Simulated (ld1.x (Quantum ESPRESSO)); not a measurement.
# Pseudopotential generation for W: PAW, LDA (PW92)

Do these settings give a usable potential? It is generated, then checked for transferability, scattering, ghosts and hardness.

Program: ld1.x (Quantum ESPRESSO) 7.5. Reference atom: LDA (PW92), scalar-relativistic, spherical and spin-unpolarised. All values are calculated.

## (1) The design

Typed settings, in words:

| Item | Value |
| --- | --- |
| element | tungsten (W, Z = 74) |
| type | PAW |
| frozen core | [Kr] 4d10 4f14 |
| valence charge | 14 |
| reference configuration | 5s2 5p6 5d4 6s2 6p0 |
| partial waves | 5s (bound): rcut 1.35, rcutus 1.50 bohr; 6s (bound): rcut 1.35, rcutus 1.50 bohr; 5p (bound): rcut 1.65, rcutus 1.90 bohr; 6p (bound, empty): rcut 1.65, rcutus 1.90 bohr; 5d (bound): rcut 1.90, rcutus 2.15 bohr; 5d channel at 0.2 Ry: rcut 1.90, rcutus 2.15 bohr |
| local potential | all-electron potential smoothed inside 1.65 bohr (lloc = -1) |
| core correction | Bessel-smoothed model core inside 1.45 bohr |
| augmentation charge | BESSEL, radius 1.30 bohr |

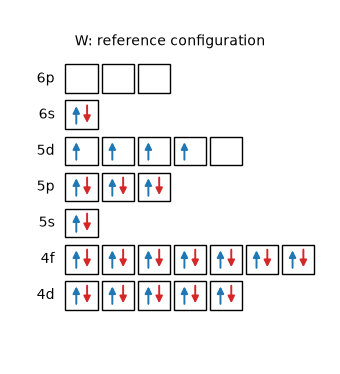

The outer shells as boxes. The arrows follow Hund's rule for the drawing; the calculation itself is spin-unpolarised.

An earlier all-electron run gives the scale for the radii.

All-electron outer shells of the reference configuration (LDA (PW92), scalar-relativistic, ld1.x):

| shell | level (eV) | outermost node (bohr) | outermost maximum (bohr) |
| --- | --- | --- | --- |
| 4d | -238.25 | 0.22 | 0.45 |
| 5s | -79.30 | 0.53 | 0.96 |
| 5p | -43.39 | 0.57 | 1.09 |
| 4f | -33.46 | – | 0.43 |
| 6s | -5.90 | 1.28 | 2.64 |
| 5d | -4.68 | 0.63 | 1.50 |
| 6p | -1.46 | 1.54 | 3.75 |

## (2) The generation run

W.in

```
 &input
   title='W', zed=74., rel=1, dft='PW', iswitch=3,
   config='[Xe] 4f14 5d4 6s2 6p0',
   nld=3, rlderiv=2.35, eminld=-8.0, emaxld=5.0, deld=0.04
 /
 &inputp
   pseudotype=3, lpaw=.true., tm=.true., lloc=-1, rcloc=1.65,
   nlcc=.true., new_core_ps=.true., rcore=1.45,
   which_augfun='BESSEL', rmatch_augfun=1.30,
   file_pseudopw='W.UPF', file_wfcaegen='ae.wfc', file_wfcncgen='nc.wfc', file_beta='beta', file_chi='chi', file_wfcusgen='us.wfc'
 /
6
5S  1  0   2.00   0.00  1.35  1.50  0.0
6S  2  0   2.00   0.00  1.35  1.50  0.0
5P  2  1   6.00   0.00  1.65  1.90  0.0
6P  3  1   0.00   0.00  1.65  1.90  0.0
5D  3  2   4.00   0.00  1.90  2.15  0.0
5D  3  2   0.00   0.20  1.90  2.15  0.0
 &test
   configts(1)='5s2 5p6 5d4 6s2 6p0'
 /
```

Command:

```sh
$ ld1.x < W.in > W.out
```

Output in W.out (without the banner and most projector matrices):

```text
     Program LD1 v.7.5
     --------------------------- All-electron run ----------------------------

     W
     scalar relativistic calculation

     atomic number is 74.00
     dft =PW   lsd =0 sic =0 latt =0  beta=0.20 tr2=1.0E-14
     Exchange-correlation= PW
                           (   1   4   0   0   0   0   0)
     mesh =1273 r(mesh) =  99.08072 a.u. xmin = -7.00 dx = 0.01250
     1 Ry =  13.60569312 eV, c = 137.03599908

     n l     nl                  e(Ry)          e(Ha)          e(eV)
     1 0     1S 1( 2.00)     -5103.7240     -2551.8620    -69439.7028
     2 0     2S 1( 2.00)      -880.9785      -440.4892    -11986.3226
     2 1     2P 1( 6.00)      -770.7235      -385.3618    -10486.2276
     3 0     3S 1( 2.00)      -202.8579      -101.4290     -2760.0225
     3 1     3P 1( 6.00)      -170.2140       -85.1070     -2315.8792
     4 0     4S 1( 2.00)       -41.7991       -20.8996      -568.7063
     4 1     4P 1( 6.00)       -31.0871       -15.5435      -422.9614
     3 2     3D 1(10.00)      -132.6099       -66.3050     -1804.2500
     5 0     5S 1( 2.00)        -5.8283        -2.9142       -79.2981
     5 1     5P 1( 6.00)        -3.1888        -1.5944       -43.3859
     4 2     4D 1(10.00)       -17.5113        -8.7557      -238.2538
     4 3     4F 1(14.00)        -2.4594        -1.2297       -33.4614
     5 2     5D 1( 4.00)        -0.3439        -0.1720        -4.6793
     6 0     6S 1( 2.00)        -0.4339        -0.2169        -5.9032
     6 1     6P 1( 0.00)        -0.1075        -0.0538        -1.4629

     final scf error:  9.5E-15 reached in  31 iterations

     Etot =  -32266.189607 Ry,  -16133.094803 Ha, -439003.874037 eV

     Ekin =   35550.584431 Ry,   17775.292216 Ha,  483690.342117 eV
     Encl =  -79801.972058 Ry,  -39900.986029 Ha,-1085761.142435 eV
     Eh   =   12611.759538 Ry,    6305.879769 Ha,  171591.730010 eV
     Exc  =    -626.561517 Ry,    -313.280759 Ha,   -8524.803730 eV

     normalization and overlap integrals

     s(1S/1S) =  1.000000  <r> =   0.0184  <r2> =    0.0005  r(max) =   0.0115
     s(2S/2S) =  1.000000  <r> =   0.0776  <r2> =    0.0071  r(max) =   0.0661
     s(2P/2P) =  1.000000  <r> =   0.0695  <r2> =    0.0059  r(max) =   0.0541
     s(3S/3S) =  1.000000  <r> =   0.2012  <r2> =    0.0463  r(max) =   0.1865
     s(3P/3P) =  1.000000  <r> =   0.2014  <r2> =    0.0470  r(max) =   0.1842
     s(4S/4S) =  1.000000  <r> =   0.4498  <r2> =    0.2284  r(max) =   0.4204
     s(4P/4P) =  1.000000  <r> =   0.4783  <r2> =    0.2603  r(max) =   0.4419
     s(3D/3D) =  1.000000  <r> =   0.1824  <r2> =    0.0390  r(max) =   0.1490
     s(5S/5S) =  1.000000  <r> =   1.0662  <r2> =    1.2782  r(max) =   0.9593
     s(5P/5P) =  1.000000  <r> =   1.2492  <r2> =    1.7719  r(max) =   1.0870
     s(4D/4D) =  1.000000  <r> =   0.5116  <r2> =    0.3034  r(max) =   0.4531
     s(4F/4F) =  1.000000  <r> =   0.6078  <r2> =    0.4644  r(max) =   0.4257
     s(5D/5D) =  1.000000  <r> =   2.0692  <r2> =    5.2456  r(max) =   1.5045
     s(6S/6S) =  1.000000  <r> =   3.1581  <r2> =   11.3922  r(max) =   2.6404
     s(6P/6P) =  1.000000  <r> =   4.7126  <r2> =   26.0015  r(max) =   3.7469

     ------------------------ End of All-electron run ------------------------

     --------------------- Generating PAW atomic setup --------------------

      Generating local potential from pseudized AE potential:
      Matching radius rcloc =   1.6500

      Local pseudo, rcloc= 1.642 Estimated cut-off energy=     9.31 Ry

      Computing core charge for nlcc:

       r > 1.47 : true rho core
      Core charge pseudized with two Bessel functions
      Integrated core pseudo-charge :   4.73
      Wfc-us  5S rcutus= 1.486  Estimated cut-off energy=    24.08 Ry
      Wfc-us  6S rcutus= 1.486  Estimated cut-off energy=    45.59 Ry
      Wfc-us  5P rcutus= 1.908  Estimated cut-off energy=    23.37 Ry
      Wfc-us  6P rcutus= 1.908  Estimated cut-off energy=    42.75 Ry
      Wfc-us  5D rcutus= 2.162  Estimated cut-off energy=    24.57 Ry
      Wfc-us  5D rcutus= 2.162  Estimated cut-off energy=    26.97 Ry

     Required augmentation: BESSEL   radius:    1.300000
     Suggested rho cutoff for augmentation:  57.75 Ry

     Estimated PAW energy = -740.574584 Ryd

     The PAW screened D coefficients
    11.86620     3.81404     0.00000     0.00000     0.00000     0.00000
     3.81404     1.23636     0.00000     0.00000     0.00000     0.00000
     0.00000     0.00000     0.86228     0.89158     0.00000     0.00000
     0.00000     0.00000     0.89158     0.30461     0.00000     0.00000
     0.00000     0.00000     0.00000     0.00000     0.04830     0.04815
     0.00000     0.00000     0.00000     0.00000     0.04815     0.04646

     The PAW descreened D coefficients (US)
     0.86572     0.18206     0.00000     0.00000     0.00000     0.00000
     0.18206    -0.00139     0.00000     0.00000     0.00000     0.00000
     0.00000     0.00000     1.79295    -0.64208     0.00000     0.00000
     0.00000     0.00000    -0.64208    -0.69534     0.00000     0.00000
     0.00000     0.00000     0.00000     0.00000     1.41671     1.06701
     0.00000     0.00000     0.00000     0.00000     1.06701     0.79973

     ------------------- End of pseudopotential generation -------------------

     [... the all-electron block is printed once more ...]


     Computing logarithmic derivative in   2.34481
     Computing logarithmic derivative in   2.34481
     Computing the partial wave expansion
     R is outside the sphere for l=    0 j= 0.00
     R is outside the sphere for l=    0 j= 0.00
     R is outside the sphere for l=    1 j= 0.00
     R is outside the sphere for l=    1 j= 0.00
     R is outside the sphere for l=    2 j= 0.00
     R is outside the sphere for l=    2 j= 0.00

     ---------------------- Testing the pseudopotential ----------------------

     W
     scalar relativistic calculation

     atomic number is 74.00   valence charge is 14.00
     dft = SLA  PW   NOGX NOGC   lsd =0 sic =0 latt =0  beta=0.20 tr2=1.0E-14
     mesh =1273 r(mesh) =  99.08072 xmin = -7.00 dx = 0.01250

     n l     nl             e AE (Ry)        e PS (Ry)    De AE-PS (Ry)
     1 0     5S   1( 2.00)       -5.82830       -5.82826       -0.00005
     2 1     5P   1( 6.00)       -3.18880       -3.18875       -0.00005
     3 2     5D   1( 4.00)       -0.34392       -0.34390       -0.00002
     2 0     6S   1( 2.00)       -0.43387       -0.43387       -0.00001
     3 1     6P   1( 0.00)       -0.10752       -0.10752       -0.00000

     eps = 2.4E-15  iter =  6

     Etot =  -32266.189607 Ry,  -16133.094803 Ha, -439003.874037 eV
     Etotps =  -740.574599 Ry,    -370.287299 Ha,  -10076.030725 eV

     Ekin =     258.284658 Ry,     129.142329 Ha,    3514.141796 eV
     Encl =    -479.901332 Ry,    -239.950666 Ha,   -6529.390252 eV
     Ehrt =     107.603834 Ry,      53.801917 Ha,    1464.024744 eV
     Ecxc =    -626.561759 Ry,    -313.280879 Ha,   -8524.807013 eV
     (Ecc =      -6.371166 Ry,      -3.185583 Ha,     -86.684134 eV)

     ---------------------- End of pseudopotential test ----------------------
```

Run time: 2.3 s. Hardware: 1 thread of Neoverse-V2, shared host. This counts the later configuration tests of the new file too.

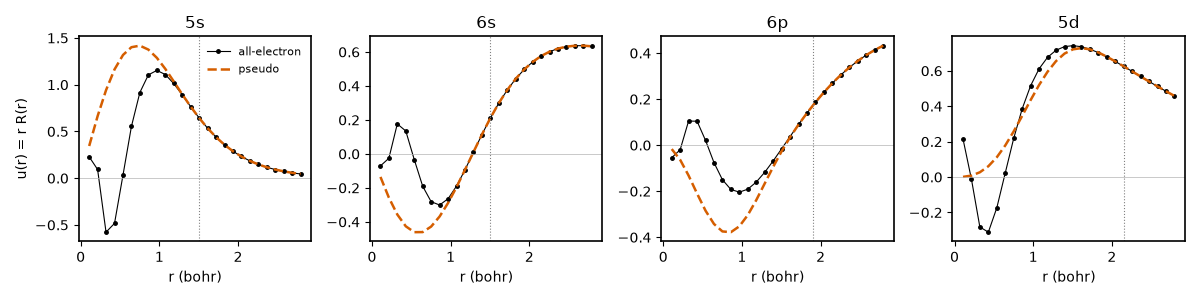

All-electron and pseudo partial waves (5s, 6s, 6p, 5d), with the matching radii dotted. The curves join 26 sampled radii, too few to resolve the innermost nodes.

[end of part 1 of 2]
